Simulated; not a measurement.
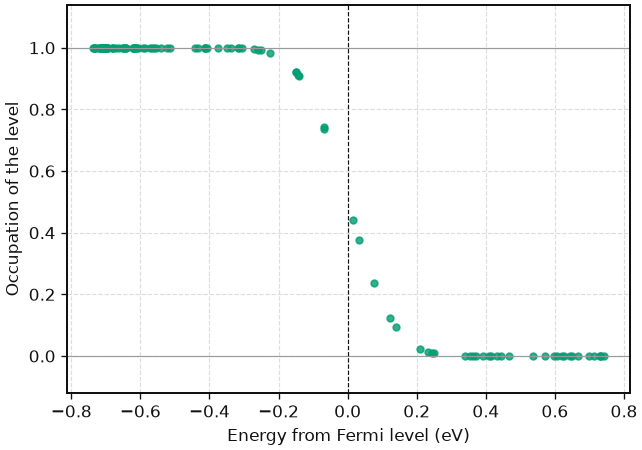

Occupations of the one-electron levels of the k mesh against their energy, from a run on DyPb₃, space group Pm-3m, 4 atoms in the cell, with the program.

**Name the smearing function and its width.**

Gaussian smearing with a width of 0.15 eV. The occupations stay between 0 and 1 and die off fast, as an error function; the slope at the Fermi level is 1/(√π × width).

Timing: the run behind this (4 atoms in its input) took 76 s of wall time on 4 threads of Arm Neoverse V1, with a peak memory of 0.58 GiB. The host was shared, so the time is rough. The program was a development build.
